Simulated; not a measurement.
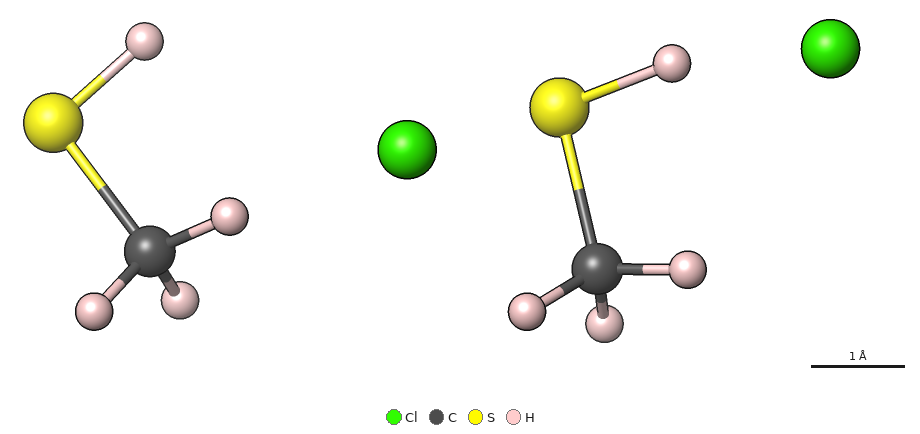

Two geometries of CH₄ClS (charge −1) (coarse preliminary run), drawn at one scale. One is the start of a relaxation, the other its converged end. The picture is a ball-and-stick view, seen at a tilt.

Method: RKS PBE-D4/def2-SVPD. (force threshold 0.03 eV/Å; at most 250 steps)

### Which geometry has the lower energy?

The right one is the relaxed one. Over 10 accepted moves (11 points after the start) the energy falls by 6.95 kcal/mol. The largest force component goes from 0.86 to 0.0065 eV/Å. The line search rejected the trial step at point 9 of the run, counted from 0. The atom that moves furthest after the best rigid fit is the Cl atom (1.21 Å). Largest moves by element: Cl 1.21 Å, H 1.07 Å, S 0.53 Å, C 0.26 Å. Among the contacts that change: Cl–H 3.649 → 1.949 Å, H–S 1.329 → 1.446 Å, C–H 1.088 → 1.108 Å, C–S 1.815 → 1.835 Å. Among the angles between lasting bonds that change: S–C–H 107.5° → 111.2°, C–S–H 95.7° → 92.5°, S–C–H 108.8° → 111.2°. Among other motions, groups turn about C–S by about 30°. Cost: 15 s on 2 threads of Intel Xeon Platinum 8488C (shared host).

Limits of the set-up: the start holds two separate molecules, 2.2 Å apart at their closest, whose relative position is a soft coordinate.
